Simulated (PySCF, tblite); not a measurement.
# C3HF3N radical: geometry, infrared bands and EPR parameters

Wanted: the infrared bands and EPR parameters of C3HF3N radical (`[N]=CC(F)=C(F)F`), by calculation.

Programs: tblite 0.8.0 and PySCF 2.14.0, with density-fitted response routines of our own. Each step states its level of theory. These are calculated values for one molecule in the gas phase, unless marked as measured. Atoms count from 0, in the outputs and in this text.

## Step 1: The starting structure

8 atoms, charge 0, multiplicity 2; geometry from: force field or distance geometry start.

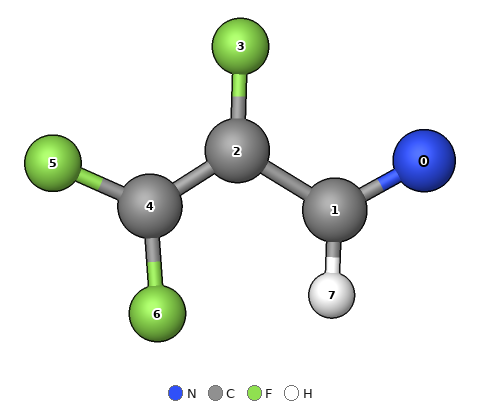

The starting geometry (nitrogen blue, carbon grey, fluorine green, hydrogen white), atoms numbered; sticks join atoms by distance.

## Step 2: Optimising the geometry with GFN2-xTB

What the job is given:

```
{"job": {"kind": "relax", "xc": "GFN2-xTB", "basis": "xTB"}, "charge": 0, "multiplicity": 2}
N      2.095800    -0.250100     1.118100
C      1.208700     0.029000     0.196800
C     -0.216800    -0.195800     0.456400
F     -0.594600    -0.667600     1.634000
C     -1.055100     0.109900    -0.526100
F     -2.406900    -0.037400    -0.449000
F     -0.533500     0.597500    -1.692000
H      1.511500     0.423900    -0.762900
```

Run with:

```
$ OMP_NUM_THREADS=1 python probes_run.py task.json out
```

The driver reads the jobs from task.json and runs them one after another.

The program printed:

```text
step      E/eV     max force
  0    -649.90391    5.482
  1    -650.06928    5.693
  2    -650.24548    1.156
  3    -650.27602    0.733
  4    -650.31341    0.854
  5    -650.32481    0.637
  6    -650.33371    0.345
  7    -650.33845    0.219
  8    -650.34006    0.138
  9    -650.34152    0.125
 10    -650.34271    0.127
 11    -650.34365    0.115
 12    -650.34419    0.078
 13    -650.34465    0.072
 14    -650.34511    0.097
 15    -650.34544    0.075
 16    -650.34559    0.045
 17    -650.34570    0.046
 18    -650.34585    0.069
 19    -650.34608    0.099
 20    -650.34628    0.077
 21    -650.34636    0.028
 22    -650.34638    0.015
 23    -650.34639    0.013
 24    -650.34640    0.017
 25    -650.34641    0.014
 26    -650.34642    0.004
```

The steps of the relaxation:

| step | energy from step 0 (eV) | largest force (eV/Å) |
| --- | --- | --- |
| 0 | 0.0000 | 5.4822 |
| 1 | -0.1654 | 5.6930 |
| 2 | -0.3416 | 1.1564 |
| 3 | -0.3721 | 0.7332 |
| 4 | -0.4095 | 0.8539 |
| 5 | -0.4209 | 0.6369 |
| 6 | -0.4298 | 0.3448 |
| 7 | -0.4345 | 0.2190 |
| 8 | -0.4361 | 0.1382 |
| 9 | -0.4376 | 0.1249 |
| 10 | -0.4388 | 0.1275 |
| 11 | -0.4397 | 0.1153 |
| 12 | -0.4403 | 0.0776 |
| 13 | -0.4407 | 0.0724 |
| 14 | -0.4412 | 0.0970 |
| 15 | -0.4415 | 0.0749 |
| 16 | -0.4417 | 0.0452 |
| 17 | -0.4418 | 0.0461 |
| 18 | -0.4419 | 0.0689 |
| 19 | -0.4422 | 0.0989 |
| 20 | -0.4424 | 0.0773 |
| 21 | -0.4425 | 0.0278 |
| 22 | -0.4425 | 0.0150 |
| 23 | -0.4425 | 0.0134 |
| 24 | -0.4425 | 0.0173 |
| 25 | -0.4425 | 0.0136 |
| 26 | -0.4425 | 0.0044 |

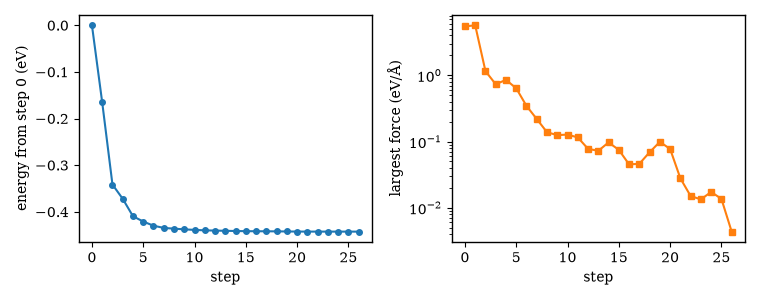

Energy and force, step by step.

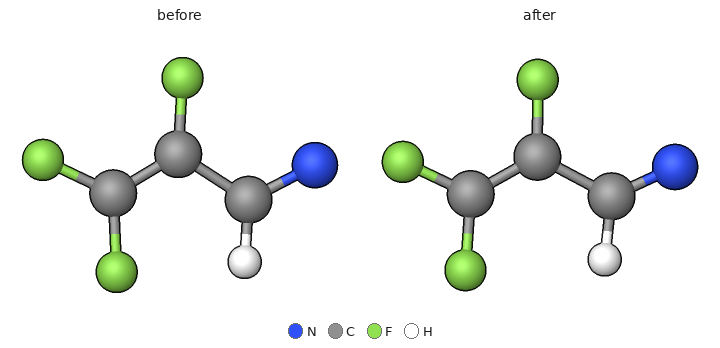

Before and after, at one scale.

Distances of close pairs at the start and the end, largest changes first:

```
 bond  before (Å)  after (Å)  change (Å)
N0–C1       1.309      1.224      -0.085
C4–F5       1.362      1.316      -0.046
C4–F6       1.367      1.323      -0.044
C1–H7       1.081      1.102      +0.021
C2–F3       1.324      1.335      +0.012
C2–C4       1.327      1.337      +0.010
C1–C2       1.466      1.472      +0.006
```

The next job starts from the end point, and lists it.

## Step 3: Harmonic vibrations with GFN2-xTB

What the job is given:

```
{"job": {"kind": "ir", "xc": "GFN2-xTB", "basis": "xTB"}, "charge": 0, "multiplicity": 2}
N      2.141664    -0.240245     1.107129
C      1.270732     0.001712     0.281569
C     -0.183043    -0.178058     0.428110
F     -0.631007    -0.657941     1.590870
C     -1.058427     0.114041    -0.539054
F     -2.364652    -0.026446    -0.464478
F     -0.696078     0.592470    -1.717870
H      1.529868     0.403880    -0.710842
```

The program printed:

```text
mode    cm-1     km/mol
  1     100.5     15.54
  2     160.2     11.25
  3     184.8     18.75
  4     252.1      0.15
  5     380.5      5.59
  6     382.5      6.71
  7     475.6     14.30
  8     481.4      0.45
  9     559.1     14.88
 10     765.0     35.18
 11     797.7      9.66
 12    1053.4    153.20
 13    1137.9     39.55
 14    1222.4    135.60
 15    1227.3    255.75
 16    1702.7    196.06
 17    1787.6      5.02
 18    2776.2      0.35
```

The strongest bands and the atoms that carry them (share of the mass-weighted mode):

| cm⁻¹ | km/mol | atoms |
| --- | --- | --- |
| 100 | 15.5 | N0 39 %, F5 24 %, F3 11 % |
| 185 | 18.8 | C1 26 %, F6 23 %, H7 22 %, F5 15 % |
| 765 | 35.2 | C1 39 %, F3 28 %, F6 15 %, F5 11 % |
| 1053 | 153.2 | C2 32 %, H7 18 %, C4 15 %, F5 15 % |
| 1138 | 39.5 | H7 60 %, C2 15 %, C1 13 % |
| 1222 | 135.6 | C4 60 %, C2 15 %, F5 11 % |
| 1227 | 255.8 | C2 47 %, C4 16 %, F3 14 %, H7 13 % |
| 1703 | 196.1 | C4 44 %, C2 35 %, C1 11 % |

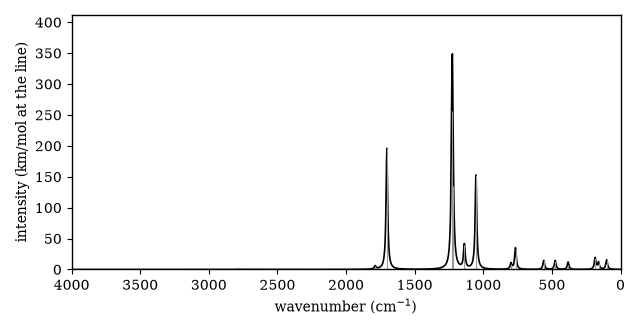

The infrared spectrum from these modes, unscaled. Lines are broadened to a width of 14 cm⁻¹ (Lorentzian).

## Step 4: EPR parameters: B3LYP/pcH-1

The job, as its differences from that of step 3:

```diff
@@ -1,2 +1,2 @@
-{"job": {"kind": "ir", "xc": "GFN2-xTB", "basis": "xTB"}, "charge": 0, "multiplicity": 2}
+{"job": {"kind": "epr", "basis": "pcH-1"}, "charge": 0, "multiplicity": 2}
 N      2.141664    -0.240245     1.107129
```

Method: UKS B3LYP, pcH-1 on C F H N, non-relativistic, mean-field spin-orbit, GIAO.

The program printed:

```text
UKS, coarse grid
  cycle   1  E = -468.96315067  |g| = 6.03e-01
  cycle   2  E = -468.60626485  |g| = 1.16e+00
  cycle   3  E = -469.09405728  |g| = 1.15e-01
  cycle   4  E = -469.09588200  |g| = 9.07e-02
  cycle   5  E = -469.09926875  |g| = 1.19e-02
  cycle   6  E = -469.09933822  |g| = 7.83e-03
  cycle   7  E = -469.09937177  |g| = 2.50e-03
  cycle   8  E = -469.09938761  |g| = 1.72e-03
  cycle   9  E = -469.09939190  |g| = 1.01e-03
  cycle  10  E = -469.09939477  |g| = 4.85e-04
UKS, final grid
  cycle   1  E = -469.09935763  |g| = 6.65e-04
  cycle   2  E = -469.09935739  |g| = 1.08e-03
  cycle   3  E = -469.09935791  |g| = 1.52e-04
  cycle   4  E = -469.09935794  |g| = 9.05e-05
  cycle   5  E = -469.09935797  |g| = 7.92e-05
  cycle   6  E = -469.09935798  |g| = 1.47e-05
E = -469.09935798 Eh   <S^2> = 0.7617 (exact 0.7500)
g shifts (ppm)      1          2          3
  rmc          -213       -213       -213
  gc             44          5          7
  oz_so        -623         55       3207
  total        -792       -153       3001
hyperfine (MHz)  atom isotope    a_iso     a_fc   dipolar eigenvalues
    0   14N      22.69      22.69    -47.98    -35.83     83.80
    1   13C     -66.10     -66.10    -18.03     -0.47     18.49
    2   13C     135.72     135.72    -10.72     -2.95     13.67
    3   19F       1.14       1.14    -12.41      3.59      8.82
    4   13C       4.38       4.38    -10.33      3.95      6.38
    5   19F       7.19       7.19    -32.62      4.91     27.70
    6   19F       1.51       1.51    -24.56      9.35     15.21
    7    1H     259.31     259.31     -6.43     -2.76      9.19
```

Wall time 31 s (1 thread of Arm Neoverse V1, shared host); peak memory 0.64 GiB.

Principal g values 2.00153, 2.00217, 2.00532; g(iso) = 2.00300, against 2.00232 for a free electron.

Hyperfine couplings, nucleus by nucleus at this fixed geometry (no averaging over rotations):

```
nuclei  isotope  a(iso) (MHz)  a(iso) (G, at g = 2.0023)  largest dipolar term (MHz)
    H7       1H         259.3                       92.5                         9.2
    C2      13C         135.7                       48.4                        13.7
    C1      13C         -66.1                      -23.6                        18.5
    N0      14N          22.7                        8.1                        83.8
    F5      19F           7.2                        2.6                       -32.6
    C4      13C           4.4                        1.6                       -10.3
    F6      19F           1.5                        0.5                       -24.6
    F3      19F           1.1                        0.4                       -12.4
```

Mulliken spin populations:

```
atom  value (e)
  N0       0.98
  C1      -0.17
  C2       0.11
  F3       0.00
  C4      -0.04
  F5       0.00
  F6       0.00
  H7       0.12
```

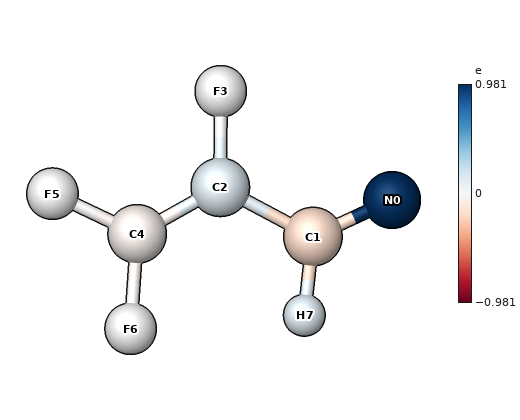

Mulliken spin populations, as colours on the atoms.

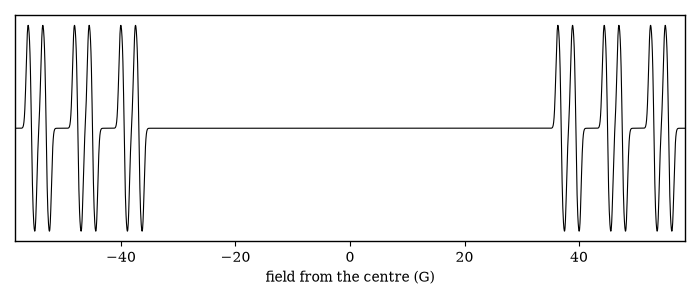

First-order isotropic spectrum (first derivative, main isotopes with spin only, couplings over 0.8 MHz, Gaussian width 0.3 G; couplings of the frozen geometry, rotation of groups not averaged beyond the rows shown).

Orbitals, density, ELF and potential are computed afterwards from the orbital file.

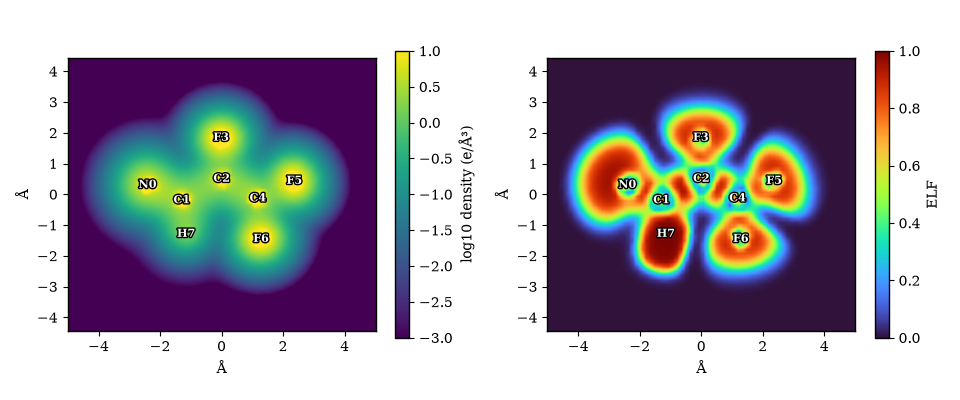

Density (left) and ELF (right) in a plane through or near 8 of the atoms.

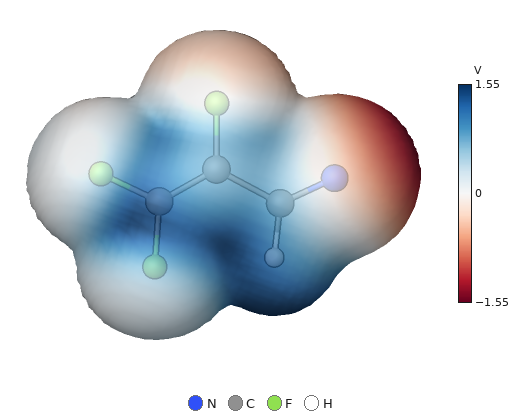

Electrostatic potential on the surface of density 0.002 e/bohr³; red is low, blue high. It runs from -1.42 V near N0 to 1.55 V near H7.

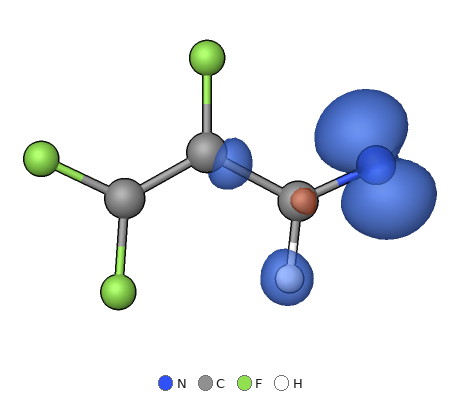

Spin density at ±0.08 e/Å³ (alpha excess blue, beta excess red).

## Step 5: Outcome

```
                                                                  quantity                  value
                                 strongest single infrared mode (GFN2-xTB)  1227 cm⁻¹, 256 km/mol
                                              zero-point energy (GFN2-xTB)          22.1 kcal/mol
                                                            g(iso) (B3LYP)                2.00300
                                                                      ⟨S²⟩     0.762 (exact 0.75)
                                                            largest a(iso)    1H on H7, 259.3 MHz
potential on the surface of density 0.002 e/bohr³, 1st and 99th percentile     -1.42 V and 1.55 V
```

In words: The optimisation took 26 steps and gained 0.443 eV; among the close pairs (by a distance rule), N0–C1 changed most, from 1.309 to 1.224 Å. All 18 modes are real, so the xTB geometry is a minimum. The strongest single mode, at 1227 cm⁻¹, has its largest shares on C2, C4, F3 and H7 (the list is cut at 4 atoms). GFN2-xTB is a fitted tight-binding method: band positions and strengths are rough. Its intensities can rank the bands wrongly. N0 carries the largest spin population, 0.98 e. The isotropic g lies 0.7 ppt above the free-electron value. The conformer search found further structures of the same energy, which may be mirror or relabelled copies of this one.
